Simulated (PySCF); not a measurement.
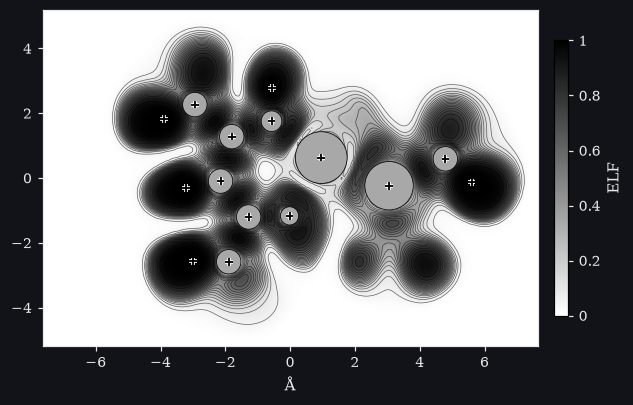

The electron localisation function on a plane through atoms (crosses mark nuclei in the plane; grey discs cover the cores).

All numbers below come from CAM-B3LYP/def2-SVPD, SCF density, gas phase in PySCF.

Candidates:
A. C8H17AsCuNO (SMILES CC1=CC(C)=[NH]->[Cu]([O]1)<-[As](C)(C)C)
B. C5H13AlN2

Which candidate gave the map?

Answer. Candidate A: C8H17AsCuNO on the plane of atoms Cu1, O2 and C3, which holds Cu, O, C, N, H and As. C–O (1.26 Å): the ELF peaks at about 0.90 between the atoms: a polar covalent bond. C–N (1.32 Å): the ELF peaks at about 0.90 between the atoms (a covalent bond).

Time and hardware: of two timed runs behind this (TDDFT CAM-B3LYP/def2-SVPD), the shorter took 76 s of wall time and the longer 3.8 min, on 2 threads of Intel Xeon 6975P-C or Intel Xeon Platinum 8259CL. Shared hosts.
